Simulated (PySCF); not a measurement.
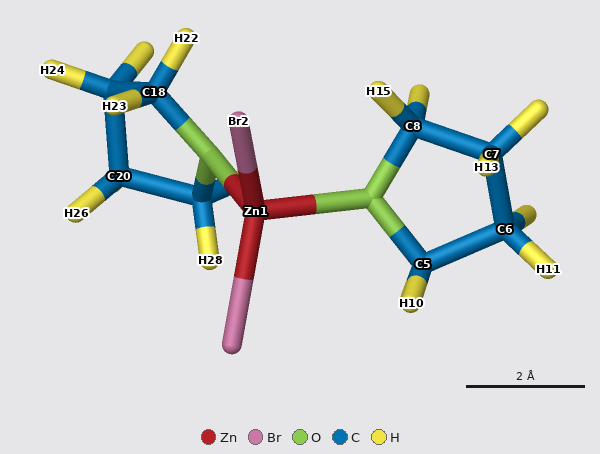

Figure 1. The structure as given in the input (stick view, seen at a tilt; atoms are numbered from 1 in the order of the input). Sticks mark near contacts.

# C₈H₁₆Br₂O₂Zn: excited-state calculation

C₈H₁₆Br₂O₂Zn (ZnBr2(THF)2), SMILES [Br][Zn]([Br])(<-[O]1CCCC1)<-[O]1CCCC1, computed with TDDFT CAM-B3LYP/def2-SVPD, vertical, gas phase, core orbitals frozen in the response (PySCF 2.14.0).

The geometry comes from this level: PBE0-D3(BJ)/def2-SVP. It belongs to a series of runs on one base structure; here: donor: NH3 to THF.

### The input
```
{"job": {"kind": "uv", "xc": "CAM-B3LYP", "basis": "def2-SVPD", "ip": false, "nstates": 15}, "charge": 0, "multiplicity": 1}
Zn     1.257577     0.011017     1.062000
Br     0.615211    -0.295637     3.283029
Br     3.258075     0.346010    -0.085227
O      0.026823     1.498091     0.285874
C      0.585621     2.672864    -0.330756
C     -0.505357     3.725925    -0.227777
C     -1.254791     3.295717     1.029817
C     -1.241149     1.786995     0.891221
H      0.878589     2.422108    -1.359599
H      1.498221     2.953292     0.218454
H     -0.095116     4.743859    -0.170024
H     -1.172364     3.681849    -1.103778
H     -0.697643     3.591771     1.932868
H     -2.271160     3.706643     1.101228
H     -1.288947     1.242278     1.845283
H     -2.041729     1.425705     0.222648
O      0.267343    -1.478313     0.004624
C     -0.200217    -2.678069     0.644599
C     -0.334769    -3.695574    -0.477222
C      0.710532    -3.218097    -1.480775
C      0.568143    -1.713322    -1.378837
H     -1.141900    -2.452665     1.164284
H      0.539640    -2.978388     1.403589
H     -0.170534    -4.724180    -0.127178
H     -1.340775    -3.649226    -0.923961
H      1.721187    -3.520667    -1.162983
H      0.545215    -3.592598    -2.500609
H      1.481647    -1.151660    -1.622019
H     -0.267987    -1.334143    -1.991496
```

The first line tells a small driver script what to run in PySCF; the rest is the geometry in Å.

Launched with:
```bash
OMP_NUM_THREADS=2 python <driver script> task.json out
```

### Log
```
coarse grid: 113456 points
cycle   1  E = -7391.5967360472  dE = -7.706e-01  |g| = 8.810e-01  |ddm| = 9.924e+00
cycle   2  E = -7391.5626970103  dE =  3.404e-02  |g| = 1.086e+00  |ddm| = 4.525e+00
cycle   3  E = -7391.7390799718  dE = -1.764e-01  |g| = 9.102e-02  |ddm| = 2.440e+00
cycle   4  E = -7391.7404485867  dE = -1.369e-03  |g| = 3.607e-02  |ddm| = 2.461e-01
cycle   5  E = -7391.7407575287  dE = -3.089e-04  |g| = 1.506e-02  |ddm| = 1.046e-01
cycle   6  E = -7391.7407942304  dE = -3.670e-05  |g| = 4.825e-03  |ddm| = 3.359e-02
cycle   7  E = -7391.7407974928  dE = -3.262e-06  |g| = 5.930e-04  |ddm| = 9.839e-03
final grid: 237224 points
cycle   8  E = -7391.7407425153  dE = -2.992e-07  |g| = 6.910e-04  |ddm| = 1.541e-02
cycle   9  E = -7391.7407424697  dE =  4.553e-08  |g| = 9.360e-04  |ddm| = 3.633e-03
cycle  10  E = -7391.7407425877  dE = -1.180e-07  |g| = 4.977e-05  |ddm| = 1.895e-03
cycle  11  E = -7391.7407425882  dE = -5.148e-10  |g| = 2.116e-05  |ddm| = 1.744e-04
```

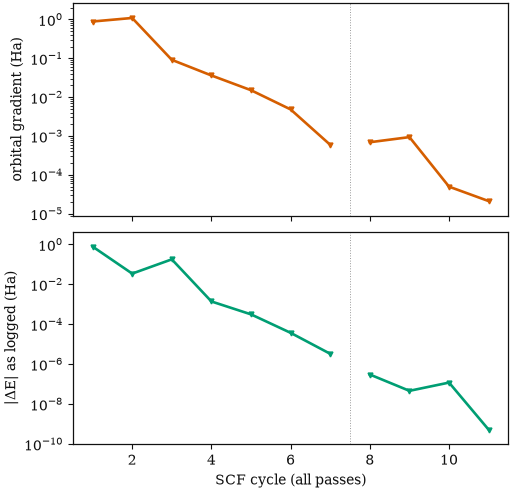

Figure 2. Convergence of the self-consistent field: orbital gradient and size of the energy change against the SCF cycle. The dotted line marks the change from a coarse to the final integration grid. The first 7 cycles use a coarse grid, the final grid takes over at cycle 8, and the field converges after 11 cycles in all.

```
converged SCF energy = -7391.7407425882

Static polarisability (au): isotropic 164.680, principal 151.991 169.503 172.545

Singlet excitations
state   eV       nm        f      main configurations
  1   6.3007    196.8   0.05449   H->L 0.58, H->L+2 0.24
  2   6.3475    195.3   0.00016   H-1->L 0.56, H-1->L+2 0.27
  3   6.4833    191.2   0.10929   H-2->L 0.55, H-2->L+2 0.26
  4   6.5915    188.1   0.16311   H-3->L 0.55, H-3->L+2 0.25, H-1->L+3 0.09
  5   7.3636    168.4   0.19790   H-4->L 0.46, H-4->L+2 0.18
  6   7.4247    167.0   0.00339   H->L+2 0.27, H->L+3 0.12, H->L 0.12
  7   7.4390    166.7   0.00401   H->L+3 0.34, H-5->L 0.09, H-2->L+7 0.09
  8   7.4579    166.2   0.00136   H->L+1 0.41, H->L+6 0.20
  9   7.4899    165.5   0.00196   H-1->L+2 0.31, H-3->L+3 0.17, H-1->L+7 0.17
 10   7.5403    164.4   0.01205   H-1->L+3 0.48, H-3->L+7 0.19, H-3->L+2 0.15
 11   7.6235    162.6   0.00912   H-2->L+1 0.20, H->L+7 0.14, H-2->L+3 0.12
 12   7.6315    162.5   0.00354   H-5->L 0.49
 13   7.6600    161.9   0.00122   H-2->L+1 0.29, H-2->L+6 0.13, H-1->L+1 0.09
 14   7.7113    160.8   0.00669   H-2->L+2 0.33, H-2->L 0.24, H->L+3 0.12
 15   7.7376    160.2   0.07919   H-1->L+1 0.15, H-3->L+3 0.09, H-1->L+2 0.09

Triplet excitations (Tamm-Dancoff, eV): 6.0107 6.1080 6.2036 6.2817
```

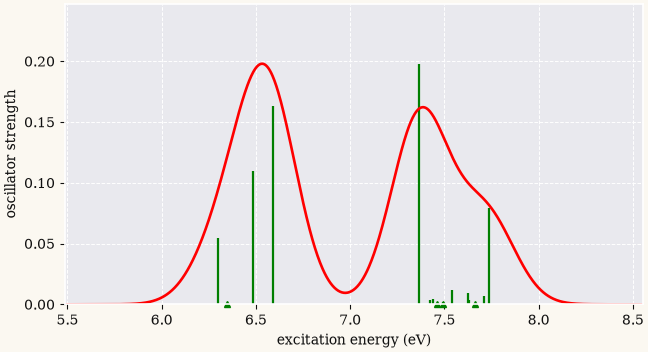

Figure 3. Computed excitations as sticks (degenerate states added up, dark ones marked on the axis), with a Gaussian envelope of 0.35 eV full width at half maximum, scaled to the tallest. Of the 15 states the lowest lies at 6.30 eV (f = 0.054); the strongest line is at 7.36 eV, or 168 nm (f = 0.198).

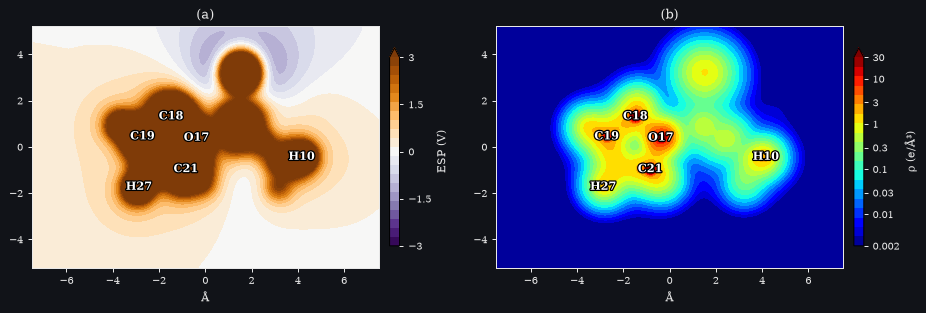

Figure 4. (a) molecular electrostatic potential; (b) total electron density on the plane of atoms C18, O17 and C21. The section cuts through H, O and C sites.

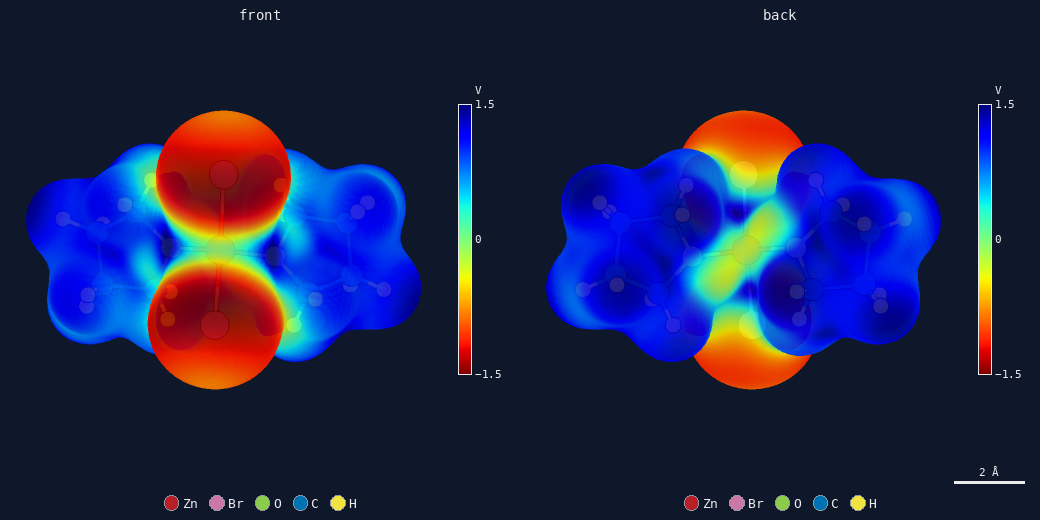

Figure 5. The electrostatic potential painted on the density surface at 0.004 e/bohr³, seen at a tilt and from behind; red is negative and blue positive. Its dipole moment is 7.46 D.

### Summary

```tsv
quantity	value
outcome	converged
total energy	−7391.740743 hartree
HOMO	−8.38 eV
LUMO	0.69 eV
dipole moment	7.46 D
mean polarisability	164.68 a.u.
lowest singlet excitation	6.30 eV
hardware	2 CPU threads, shared host
wall time	4 min (CPU time 8.6 min)
peak memory	4.5 GiB
```

### Notes

Spin–orbit coupling is left out, which matters for the heavy atoms.

Hardware: 2 threads of AMD EPYC 9R45. The machine was shared with other jobs.
